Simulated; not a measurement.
**2H-MoS2 bilayer (AA) in a perpendicular field**

Aim: how the 2H-MoS2 bilayer (AA) screens a field along its normal, and what the field does to its bands. A positive field points along +c.

Method: plane-wave DFT, r2SCAN-D4, built-in PAW, in the first sound run; inputs show where later runs differ.

## (1) The starting structure

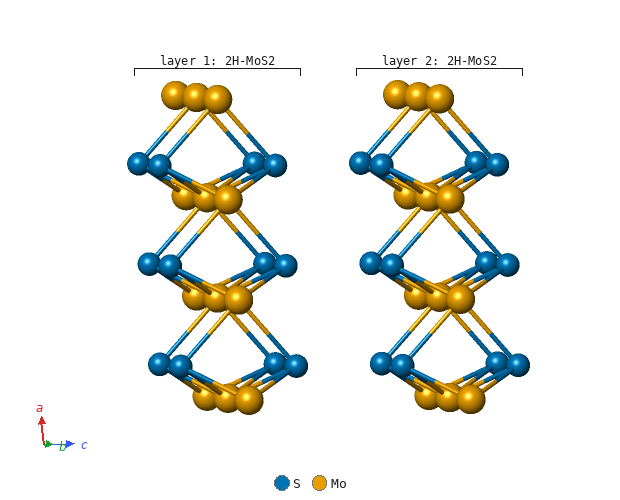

The cell as given, from the side, with the c axis across the page (sulfur blue, molybdenum orange). 3×2×1 cells are drawn. Bonds to atoms that aren't drawn are left out. Some periodic images of atoms are drawn too.

The cell holds 6 atoms: 4 S and 2 Mo. Cell: a = 3.180 Å, b = 3.180 Å, c = 50.025 Å, α = 90.0°, β = 90.0°, γ = 120.0°. Regions: layer 1: 2H-MoS2, 3 atoms (2 S and 1 Mo); layer 2: 2H-MoS2, 3 atoms (2 S and 1 Mo). Vacuum lies along c.

## (2) Relaxing the slab

The starting cell is a guess, so the in-plane lattice and the atoms are relaxed first, with the slab cut off from its images along the normal.

input.yaml reads:

```yaml
crystal:
  lattice:
    - [3.18, 0.0, 0.0]
    - [-1.59, 2.753960784, 0.0]
    - [0.0, 0.0, 50.0251954735]
  atoms:
    - { symbol: S, position: [0.3333333333, 0.6666666667, 0.4047960195] }
    - { symbol: Mo, position: [0.0, 0.0, 0.4374055646] }
    - { symbol: S, position: [0.3333333333, 0.6666666667, 0.4700151097] }
    - { symbol: S, position: [0.3333333333, 0.6666666667, 0.5299848903] }
    - { symbol: Mo, position: [0.0, 0.0, 0.5625944354] }
    - { symbol: S, position: [0.3333333333, 0.6666666667, 0.5952039805] }
  periodic: [true, true, false]
kpoints:
  mp_grid: { grid: [12, 12, 1] }
hamiltonian:
  xc: r2scan
  dispersion: d4
scf:
  occupations: { method: fermi_dirac, width: 0.05 }
  convergence: { dr2_threshold: 1.0e-09 }
relax:
  f_tol: 0.004
  max_steps: 90
  cell: {}
output:
  write_potential: true
  write_density: true
  volumetric_format: npy
```

Run with:

```sh
$ dft run input.yaml --threads 4 --pin off --max-ram 6144MiB --backend cpu --events-out ev --progress --plain --runs-dir out
```

Numbers of over 12 decimals in the logs are rounded to 6 here.

Output:

```text
Warning: relax.cell: scf.convergence.dr2_threshold = 1e-9 eV is looser than the 1.57383960415e-10 eV advised for a relaxation that steers and ends on the stress (1e-10 eV for each atom of the cell: 6, times the square of relax.cell.stress_2d_tol = 0.05 N/m over 19.5 Å (the atoms' height at the walk's start and 5 Å past either face), 2.561e-2 GPa, over a crystal's default 0.05). What an SCF threshold leaves in a stress goes as its square root, and in the free energy as the threshold itself, and one threshold admits the most on a small cell: [figures from the program's tests cut] Set scf.convergence.dr2_threshold to 1.57383960415e-10 eV or tighter. [rest of the remark cut]
Engine: dft, x86_64-unknown-linux-gnu
Pseudopotentials: kind: paw
Pseudopotential: S, paw, valence charge 6, recommended cutoff 500 eV (meta_gga), S.paw
Pseudopotential: Mo, paw, valence charge 14, recommended cutoff 500 eV (meta_gga), Mo.paw
Functional definition: r2SCAN
  parameter k0 = 0.174
  parameter k1 = 0.065
  parameter a1 = 4.9479
  exchange = r2scan_x(k0 = k0, k1 = k1, a1 = a1)
  correlation = r2scan_c
Crystal: 6 atoms, lattice volume = 438.100 Å³
Basis set: ecut = 500 eV, 11109 PW (Γ), exchange–correlation on 96×96×1500 points (64 copies of the dense FFT grid, shifted against one another)
Bands: 32, of which v1, the nominal top of the filled ones, is band 26 counted from 1 (25 counted from 0)
Symmetry: 12 space group operations
Space group: P-6m2 (ITA 187), of the structure as read, at distance tolerance 7.6e-5 Å
k-points: 19 of 144 (time reversal used)
Non-local potential: S, projectors of the file, l = 0: 2, l = 1: 2, l = 2: 2
Non-local potential: Mo, projectors of the file, l = 0: 3, l = 1: 2, l = 2: 2, l = 3: 1
PAW form: soft (Blöchl's): semilocal exchange-correlation on the pseudo side does not see the compensation charge
PAW frozen core: S, regenerated for the run's functional (the file was generated under x = pbe(κ = 0.804, μ = 0.219515), c = pbe(β = 0.066725))
PAW frozen core: Mo, regenerated for the run's functional (the file was generated under x = pbe(κ = 0.804, μ = 0.219515), c = pbe(β = 0.066725))
PAW one-centre angular grid: S, 302 points (default); XC on 160 Gauss nodes
PAW one-centre angular grid: Mo, 590 points (default); XC on 160 Gauss nodes
Initial density: superposition of atomic densities (neutral atoms: chi_scale 0, normalization atom), corrected by the library's trained network
Initial wavefunctions: pseudopotential atomic-orbital guess
Functional: x = r2scan, c = r2scan; τ floored in thin density (d = 2e-4 eV/Å³)
SCF iter   1: F=—  HF=-13564.502266 eV  |F-HF|=—  |Δ(HF+E_count)|=         —  Δρ=5.63e-3  dr2=2.48e-1  dr2_τ=9.90e-2  ethr=1.77e-3  ⟨swp⟩=15.7  Hψ=4818  notcnv=0
preconditioner: auto → Resta (q_TF=auto, 1.913 Å⁻¹)  ε∞=2.8  [insulator: Δε(μ)=1.159 eV  Ē_g=7.941 eV  σ=0.050 eV  W_gap=1.00  n_scr=30 (ndim 8)  ℏωp=10.6 eV  f_vac=0.734  D(μ)=0.00/eV (n_scr^D=0)  ε∞_Penn≈2.8  vacuum switching on, ρ_ref=4.6e-3 e/Å³]
SCF iter   2: F=—  HF=-13564.601522 eV  |F-HF|=—  |Δ(HF+E_count)|=   9.93e-2  Δρ=4.53e-3  dr2=2.59e-1  dr2_τ=2.35e-2  ethr=4.76e-4  ⟨swp⟩=4.9  Hψ=1734  notcnv=0  defer=10
SCF iter   3: F=—  HF=-13564.572695 eV  |F-HF|=—  |Δ(HF+E_count)|=   2.88e-2  Δρ=2.05e-3  dr2=7.11e-3  dr2_τ=4.89e-4  ethr=4.76e-4  ⟨swp⟩=2.5  Hψ=986  notcnv=0  defer=10
SCF iter   4: F=—  HF=-13564.582452 eV  |F-HF|=—  |Δ(HF+E_count)|=   9.76e-3  Δρ=1.04e-3  dr2=1.61e-2  dr2_τ=9.76e-4  ethr=1.37e-5  ⟨swp⟩=3.2  Hψ=1422  notcnv=0  defer=10
SCF iter   5: F=—  HF=-13564.581330 eV  |F-HF|=—  |Δ(HF+E_count)|=   1.12e-3  Δρ=2.69e-4  dr2=1.14e-3  dr2_τ=1.17e-4  ethr=1.37e-5  ⟨swp⟩=2.8  Hψ=1047  notcnv=0  defer=10
SCF iter   6: F=—  HF=-13564.581294 eV  |F-HF|=—  |Δ(HF+E_count)|=   3.61e-5  Δρ=6.60e-5  dr2=1.51e-5  dr2_τ=2.68e-6  ethr=2.19e-6  ⟨swp⟩=3.4  Hψ=1289  notcnv=0  defer=10
SCF iter   7: F=—  HF=-13564.581310 eV  |F-HF|=—  |Δ(HF+E_count)|=   1.68e-5  Δρ=2.09e-5  dr2=1.72e-6  dr2_τ=3.50e-7  ethr=2.89e-8  ⟨swp⟩=3.4  Hψ=1453  notcnv=0  defer=10
SCF iter   8: F=—  HF=-13564.581257 eV  |F-HF|=—  |Δ(HF+E_count)|=   5.31e-5  Δρ=6.00e-6  dr2=1.88e-7  dr2_τ=6.81e-9  ethr=3.32e-9  ⟨swp⟩=3.6  Hψ=1480  notcnv=0  defer=10
SCF iter   9: F=—  HF=-13564.581258 eV  |F-HF|=—  |Δ(HF+E_count)|=   4.07e-7  Δρ=1.45e-6  dr2=1.37e-8  dr2_τ=1.29e-9  ethr=3.62e-10  ⟨swp⟩=3.6  Hψ=1438  notcnv=0  defer=10
SCF iter  10: F=—  HF=-13564.581258 eV  |F-HF|=—  |Δ(HF+E_count)|=   3.61e-8  Δρ=4.22e-7  dr2=1.42e-9  dr2_τ=1.71e-10  ethr=2.64e-11  ⟨swp⟩=3.8  Hψ=1542  notcnv=0  defer=10
SCF iter  11: F=-13564.581258 eV  HF=-13564.581258 eV  |F-HF|=6.11e-10  |Δ(HF+E_count)|=   1.94e-9  Δρ=1.02e-7  dr2=1.77e-10  dr2_τ=6.60e-12  ethr=1.92e-12  ⟨swp⟩=12.4  Hψ=5087  notcnv=0
SCF 1 converged in 11 iterations: F = -13564.581258 eV  dr2 = 1.77e-10
  greatest PAW one-centre occupation: 0.996 electrons in one spin orbital (limit 2), on the Mo atom at site 4 (counted from 0), in its partial waves of l = 0
relax step   1: F+E_penalty+E_count = -13564.58125783 eV  Δ(F+E_penalty+E_count) = +0.000e0 eV  max|allowed force component| = 2.001e0 eV/Å  Δτ_max = 0.0000 Å  P = -5.665 N/m  Ω = 438.100 Å³  fix = [c, alpha, beta]  reactions: c +0.000 N/m  (11 SCF iters, accepted)
Crystal: 6 atoms, lattice volume = 442.230 Å³
Basis set: ecut = 500 eV, 11181 PW (Γ), exchange–correlation on 96×96×1500 points (64 copies of the dense FFT grid, shifted against one another)
Initial density: handed on by an earlier stage of this run
Initial wavefunctions: those handed on with the density
iter 1 solved again at ethr=2.93e-4 eV; its pass at ethr=3.10e-3 eV (dr2=1.53e-1 eV) is discarded
SCF iter   1: F=—  HF=-13564.302369 eV  |F-HF|=—  |Δ(HF+E_count)|=         —  Δρ=6.21e-3  dr2=1.65e-1  dr2_τ=1.01e0  ethr=2.93e-4  ⟨swp⟩=4.6  Hψ=5541  notcnv=0
preconditioner: auto → Resta (q_TF=auto, 1.910 Å⁻¹)  ε∞=2.7  [insulator: Δε(μ)=0.792 eV  Ē_g=8.209 eV  σ=0.050 eV  W_gap=1.00  n_scr=30 (ndim 8)  ℏωp=10.6 eV  f_vac=0.737  D(μ)=0.00/eV (n_scr^D=0)  ε∞_Penn≈2.7  vacuum switching on, ρ_ref=4.9e-3 e/Å³]
SCF iter   2: F=—  HF=-13564.867476 eV  |F-HF|=—  |Δ(HF+E_count)|=   5.65e-1  Δρ=3.87e-3  dr2=7.63e-2  dr2_τ=9.85e-3  ethr=2.93e-4  ⟨swp⟩=3.6  Hψ=1336  notcnv=0  defer=3
SCF iter   3: F=—  HF=-13564.865364 eV  |F-HF|=—  |Δ(HF+E_count)|=   2.11e-3  Δρ=2.42e-3  dr2=2.82e-2  dr2_τ=3.00e-3  ethr=1.47e-4  ⟨swp⟩=3.3  Hψ=1348  notcnv=0  defer=3
SCF iter   4: F=—  HF=-13564.866053 eV  |F-HF|=—  |Δ(HF+E_count)|=   6.89e-4  Δρ=3.72e-4  dr2=5.45e-4  dr2_τ=1.49e-4  ethr=5.42e-5  ⟨swp⟩=3.1  Hψ=1376  notcnv=0  defer=7
[...]
SCF iter   8: F=—  HF=-13564.967552 eV  |F-HF|=—  |Δ(HF+E_count)|=   8.13e-6  Δρ=3.18e-5  dr2=5.26e-6  dr2_τ=3.99e-7  ethr=5.50e-8  ⟨swp⟩=3.7  Hψ=1471  notcnv=0  defer=3
SCF iter   9: F=—  HF=-13564.967552 eV  |F-HF|=—  |Δ(HF+E_count)|=   2.56e-7  Δρ=7.18e-6  dr2=4.17e-7  dr2_τ=1.51e-8  ethr=1.01e-8  ⟨swp⟩=3.4  Hψ=1308  notcnv=0  defer=3
SCF iter  10: F=—  HF=-13564.967499 eV  |F-HF|=—  |Δ(HF+E_count)|=   5.29e-5  Δρ=1.61e-6  dr2=1.68e-8  dr2_τ=1.11e-9  ethr=8.01e-10  ⟨swp⟩=3.4  Hψ=1283  notcnv=0  defer=3
SCF iter  11: F=—  HF=-13564.967499 eV  |F-HF|=—  |Δ(HF+E_count)|=   2.71e-8  Δρ=4.64e-7  dr2=1.45e-9  dr2_τ=8.17e-11  ethr=3.24e-11  ⟨swp⟩=3.3  Hψ=1472  notcnv=0  defer=3
SCF iter  12: F=-13564.967499 eV  HF=-13564.967499 eV  |F-HF|=6.37e-11  |Δ(HF+E_count)|=   1.96e-9  Δρ=1.85e-7  dr2=3.55e-10  dr2_τ=2.29e-11  ethr=1.92e-12  ⟨swp⟩=12.9  Hψ=5347  notcnv=0
SCF 3 converged in 12 iterations: F = -13564.967499 eV  dr2 = 3.55e-10
relax step   3: F+E_penalty+E_count = -13564.96749907 eV  Δ(F+E_penalty+E_count) = -1.013e-1 eV  max|allowed force component| = 2.119e-1 eV/Å  Δτ_max = 0.1938 Å  P = -1.780 N/m  Ω = 439.032 Å³  energy of the carried Pulay correction = -5.593e-5 eV  fix = [c, alpha, beta]  reactions: c +0.000 N/m  (12 SCF iters, accepted)
[...]
relax step   4: F+E_penalty+E_count = -13564.97738987 eV  Δ(F+E_penalty+E_count) = -9.891e-3 eV  max|allowed force component| = 4.097e-2 eV/Å  Δτ_max = 0.0720 Å  P = -0.551 N/m  Ω = 437.655 Å³  energy of the carried Pulay correction = +2.682e-5 eV  fix = [c, alpha, beta]  reactions: c +0.000 N/m  (11 SCF iters, accepted)
[...]
relax step   5: F+E_penalty+E_count = -13564.97810547 eV  Δ(F+E_penalty+E_count) = -7.156e-4 eV  max|allowed force component| = 1.830e-2 eV/Å  Δτ_max = 0.0154 Å  P = -0.097 N/m  Ω = 436.576 Å³  energy of the carried Pulay correction = +9.182e-5 eV  fix = [c, alpha, beta]  reactions: c +0.000 N/m  (10 SCF iters, accepted)
[...]
relax step   6: F+E_penalty+E_count = -13564.97816369 eV  Δ(F+E_penalty+E_count) = -5.822e-5 eV  max|allowed force component| = 7.853e-4 eV/Å  Δτ_max = 0.0036 Å  P = -0.002 N/m  Ω = 436.299 Å³  energy of the carried Pulay correction = +1.085e-4 eV  fix = [c, alpha, beta]  reactions: c +0.000 N/m  (9 SCF iters, accepted)
Initial wavefunctions: pseudopotential atomic-orbital guess (no wavefunctions were taken with the density)
iter 1 solved again at ethr=7.13e-8 eV; its pass at ethr=3.10e-3 eV (dr2=3.71e-5 eV) is discarded
SCF iter   1: F=—  HF=-13564.978106 eV  |F-HF|=—  |Δ(HF+E_count)|=         —  Δρ=4.24e-6  dr2=1.13e-8  dr2_τ=7.70e-8  ethr=7.13e-8  ⟨swp⟩=6.7  Hψ=8178  notcnv=0
preconditioner: auto → Resta (q_TF=auto, 1.914 Å⁻¹)  ε∞=2.7  [insulator: Δε(μ)=1.502 eV  Ē_g=8.158 eV  σ=0.050 eV  W_gap=1.00  n_scr=30 (ndim 8)  ℏωp=10.7 eV  f_vac=0.726  D(μ)=0.00/eV (n_scr^D=0)  ε∞_Penn≈2.7  vacuum switching on, ρ_ref=4.8e-3 e/Å³]
SCF iter   2: F=—  HF=-13564.978054 eV  |F-HF|=—  |Δ(HF+E_count)|=   5.24e-5  Δρ=1.98e-6  dr2=5.59e-9  dr2_τ=2.50e-9  ethr=2.18e-11  ⟨swp⟩=5.8  Hψ=2446  notcnv=0
SCF iter   3: F=—  HF=-13564.978054 eV  |F-HF|=—  |Δ(HF+E_count)|=   3.66e-9  Δρ=1.08e-6  dr2=4.01e-9  dr2_τ=1.07e-9  ethr=1.07e-11  ⟨swp⟩=3.0  Hψ=1073  notcnv=0
SCF iter   4: F=-13564.978054 eV  HF=-13564.978054 eV  |F-HF|=5.20e-10  |Δ(HF+E_count)|=  5.13e-10  Δρ=3.75e-7  dr2=1.60e-10  dr2_τ=1.23e-10  ethr=1.92e-12  ⟨swp⟩=12.9  Hψ=5699  notcnv=0
SCF 7 converged in 4 iterations: F = -13564.978054 eV  dr2 = 1.60e-10
relax step   7: F+E_penalty+E_count = -13564.97805369 eV  Δ(F+E_penalty+E_count) = +1.100e-4 eV  max|allowed force component| = 7.922e-4 eV/Å  Δτ_max = 0.0000 Å  P = -0.002 N/m  Ω = 436.299 Å³  fix = [c, alpha, beta]  reactions: c +0.000 N/m  stress off target by 2.26e-3 N/m on what of the cell is left free  SCF on the basis re-selected at this cell (its energy is not comparable with the rows above)  (4 SCF iters)
basis re-selected at this cell: Δ(F+E_penalty+E_count) = +1.100e-4 eV, ΔP = -0.001 N/m vs the last step (what re-selecting the basis moved, of the pressure what is left beyond the Pulay correction that the steps carried, after the strain that the cell walked since its last selection, with what the two solves' SCF thresholds leave and, on support functions, any second-order correction that the steps lacked; it is no m [...]
WARN: The output density's exchange-correlation potential varies sharply where the density is thin. Do not read a vacuum level from v_tot or v_xc, or from such a field of the output density. On a cell that repeats whose density bears no net charge and no dipole along the vacuum's axis use v_es (v_loc + v_h of the components); under efield.dipole_correction with no amplitude use v_es + v_field, which holds any externa [...]
SCF converged after 4 iterations
Free energy (F): -13564.978054 eV
Harris-Foulkes:  -13564.978054 eV  (|F-HF|=5.20e-10)
Internal energy: -13564.978054 eV  (E = F + TS)
E sigma→0 (E₀):  -13564.978054 eV
Entropy (-TS):   -0.000000 eV (-0.000 meV/atom)
Fermi energy:    -5.151802 eV
--- Per-component energies (eV) ---
  E_band       = -1195.665294
  E_kinetic    = 1309.389717
  E_local      = -238587.981185  (includes V_loc(G=0)·N_el)
  E_nonlocal   = 396.851000
  E_hartree    = 118417.278746
  E_xc         = -724.999547
  E_vxc        = -892.031992  (∫ρ·V_xc dr)
  E_paw        = -8871.671614  (= ΣΔE_a)
  E_vpaw       = -308.288497  (= ΣTr[D̂ρ^β])
  E_aug_tail   = 0.000017  (compensation charges beyond the density's cutoff)
  E_vtau       = 51.838207  (kinetic-family band-sum trace: ∫τ·v_τ [+ j·A + Jᵃ·Aᵃ] dr)
  E_ewald      = 114497.769013
  E_disp       = -0.732727  (pairwise vdW)
  E_core_change = -0.881474  (= ΣΔE_core)
  E_smearing   = -0.000000  (= −TS)
  E_closure    = 0.000000  (closes the sum)
  Σ components = -13564.978054   (vs F -13564.978054, Δ=0.00e0)
--- Forces (eV/Å), atoms counted from 1 ---
  atom   1  S      0.00000000    -0.00000000     0.00008436
  atom   2  Mo    -0.00000000    -0.00000000    -0.00079224
  atom   3  S     -0.00000000    -0.00000000    -0.00018244
  atom   4  S     -0.00000000    -0.00000000     0.00018244
  atom   5  Mo    -0.00000000    -0.00000000     0.00079224
  atom   6  S      0.00000000    -0.00000000    -0.00008436
  max |Σ_I F_I| component: 1.62e-16 eV/Å
--- 2D stress c σ (N/m, compression-positive) ---
       -0.002256       0.000000       0.000000
        0.000000      -0.002256       0.000000
        0.000000       0.000000       0.000000
  P = ½ c Tr σ = -0.0023 N/m
--- Band table (eV; the first three rows and the last of 19) ---
  k-point 0: bands = [... 22 lower, -7.7920, -7.7521, -6.2787, -5.8861, -3.1990, -3.1990, -3.1760, -3.1760, ... 2 higher]
  k-point 1: bands = [... 22 lower, -7.5619, -7.2695, -6.3156, -5.9714, -3.3359, -3.2872, -3.2390, -3.1376, ... 2 higher]
  k-point 2: bands = [... 22 lower, -7.4884, -7.1496, -6.5162, -6.2981, -3.7658, -3.5413, -3.3658, -3.3559, ... 2 higher]
  k-point 18: bands = [... 22 lower, -8.5761, -8.2920, -6.1965, -6.1707, -4.3842, -4.3812, -2.9726, -2.7512, ... 2 higher]
  the weakly bound empty levels are not read free of the cell's end (no_gap_told)
--- Relaxed structure (6 steps of the walk, 6 accepted, 1 SCFs on fresh bases) ---
  F+E_penalty+E_count = -13564.97805369 eV   max|allowed force component| = 7.922e-4 eV/Å   (the final SCF, on the basis selected at the relaxed cell)
  cell:  # Å, volume = 436.2992 Å³
    - [3.173456, 0, 0.0]
    - [-1.586728, 2.748294, 0.0]
    - [0.0, 0.0, 50.0251954735]
  atoms:
    - { symbol: S, position: [0.333333, 0.666667, 0.400628] }
    - { symbol: Mo, position: [0, -2.878355989888597e-17, 0.431695] }
    - { symbol: S, position: [0.333333, 0.666667, 0.462752] }
    - { symbol: S, position: [0.333333, 0.666667, 0.537248] }
    - { symbol: Mo, position: [0, -2.878355989888597e-17, 0.568305] }
    - { symbol: S, position: [0.333333, 0.666667, 0.599372] }
```

Wall time 80 s (4 threads of Intel Xeon 6975P-C (Granite Rapids), shared host); peak memory 1.5 GiB.

The steps of the relaxation:

```tsv
step	energy less that of the first step (eV)	largest force component (eV/Å)	volume (Å³)
1	0.0000	2.0010	438.10
2	-0.2849	0.8529	442.23
3	-0.3862	0.2119	439.03
4	-0.3961	0.0410	437.65
5	-0.3968	0.0183	436.58
6	-0.3969	0.0008	436.30
7*	-0.3968	0.0008	436.30
```

Relaxation steps marked * repeat the geometry before them on a plane-wave basis chosen anew for their cell, so energy and pressure can jump there.

The run keeps the 12 symmetry operations that it works with, so distortions that break them were not tested.

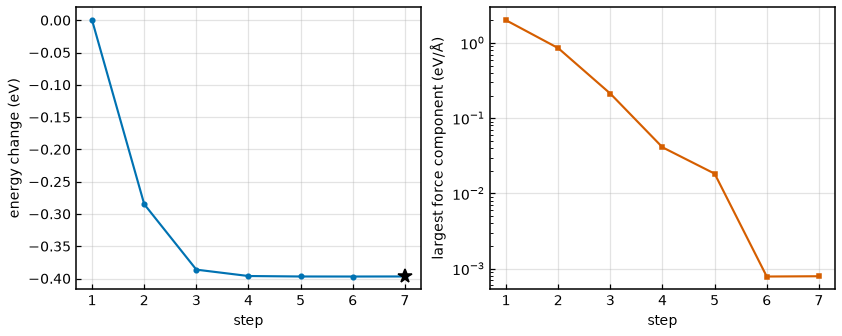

Energy and largest force along the relaxation. Stars mark steps on a basis chosen anew.

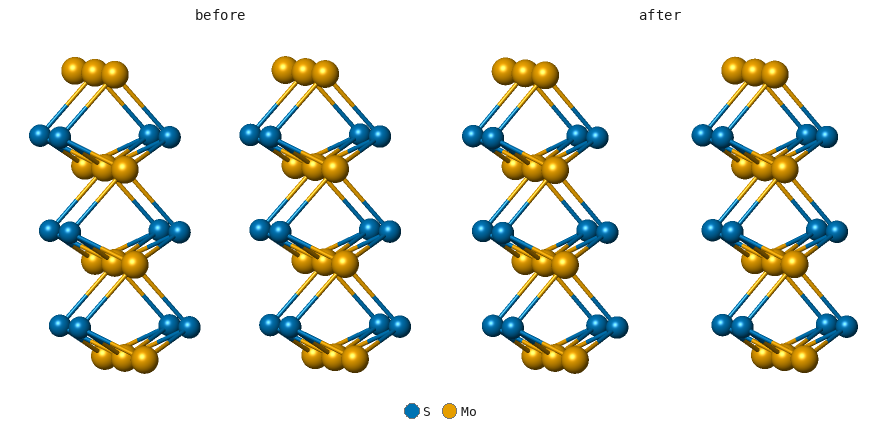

Before and after, at one scale. Bonds to atoms that aren't drawn are left out.

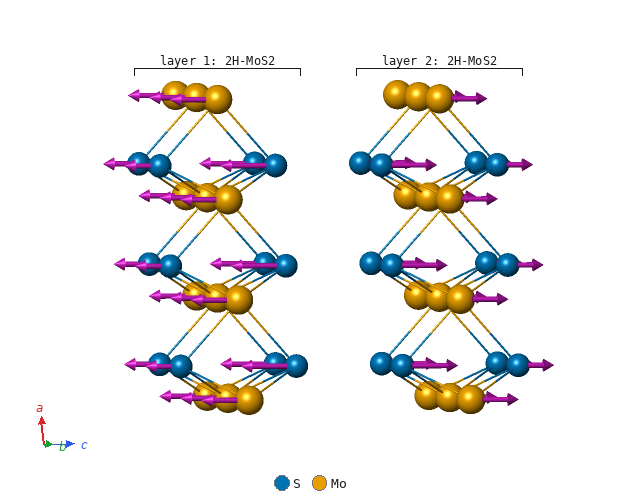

Displacements in the relaxation, exaggerated, measured against the changing cell; the longest in the cell stands for 0.36 Å. Bonds to atoms that aren't drawn are left out. 3×2×1 cells are drawn. Some periodic images of atoms are drawn too.

```tsv
cell as run	before	after	change
a (Å)	3.180	3.173	-0.2 %
b (Å)	3.180	3.173	-0.2 %
```

The atoms that moved most (Å, along periodic axes as changes of fractional coordinates times the final cell, across vacuum about the mean position):

```tsv
atom	dx	dy	dz	length
S3	0.000	0.000	-0.363	0.363
S4	0.000	0.000	0.363	0.363
Mo5	0.000	0.000	0.286	0.286
Mo2	0.000	0.000	-0.286	0.286
S6	0.000	0.000	0.208	0.208
S1	0.000	0.000	-0.208	0.208
```

The relaxed structure:

```xyz
6
Lattice="3.1735 0.0000 0.0000 -1.5867 2.7483 0.0000 0.0000 0.0000 50.0252" Properties=species:S:1:pos:R:3
S     0.0000    1.8322   20.0415
Mo    0.0000    0.0000   21.5956
S     0.0000    1.8322   23.1493
S     0.0000    1.8322   26.8759
Mo    0.0000    0.0000   28.4296
S     0.0000    1.8322   29.9837
```

The lattice constant a goes from 3.180 to 3.173 Å.

[end of part 1 of 4]

[Logs are printed without paths, hosts, clocks, repeated set-up lines and the standing remarks that a program may print on its own settings, such as how far it seeks lower states.]

[Hosts, paths, dates, database ids (printed as entryN), source tags and the programs' standing remarks are cut or masked in the printed files.]

[Maps of the electrostatic potential energy from the program leave out the sawtooth potential of an applied field or a dipole correction, so their vacuum need not be flat; planar profiles and work functions include it.]
